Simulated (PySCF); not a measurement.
```xyz
15

C    -1.5877    0.3211   -0.5597
C    -0.5713    0.0762    0.5434
C     0.6073    1.0751    0.4696
Si    1.7418   -0.2272   -0.3512
C     0.2289   -1.2262    0.3092
F    -0.3933   -2.1347   -0.5284
H    -2.0764    1.2827   -0.4153
H    -1.0959    0.3192   -1.5304
H    -2.3468   -0.4583   -0.5600
H    -1.0812    0.0867    1.5108
H     0.9380    1.3802    1.4612
H     0.3659    1.9793   -0.0839
H     1.8332   -0.1711   -1.8064
H     3.0270   -0.5248    0.2763
H     0.4062   -1.7702    1.2427
```

Geometry: GFN2-xTB.

The calculation used PBE0/pcSseg-1, SCF density, gas phase, non-relativistic in PySCF 2.14.0.

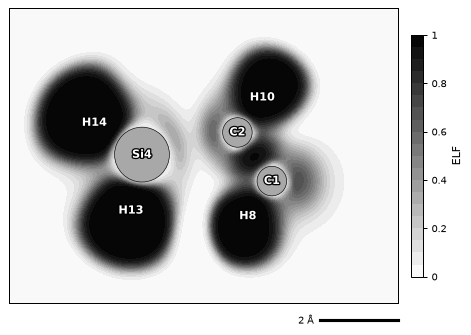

C4H9FSi. ELF on the plane of atoms C1, C2 and H10. Grey discs cover the atomic cores.

**What does the map show?**

- Atoms in the plane: C, Si and H.
- C–C (1.52 Å): the ELF peaks at about 0.95 between the atoms (localised, covalent bonding).
- C–H (1.09 Å): the ELF climbs to about 1 towards the hydrogen, as it does in any bond to H: an ordinary covalent bond to hydrogen.
- Si–H (1.46 Å): the ELF climbs to about 1 towards the hydrogen.

Time and hardware: the PBE0/pcSseg-1 NMR shielding run behind this (15 atoms in its input) took 22 s of wall time on one thread of Arm Neoverse V1, with a peak memory of 0.73 GiB. The host was shared with other jobs, which can slow a run.
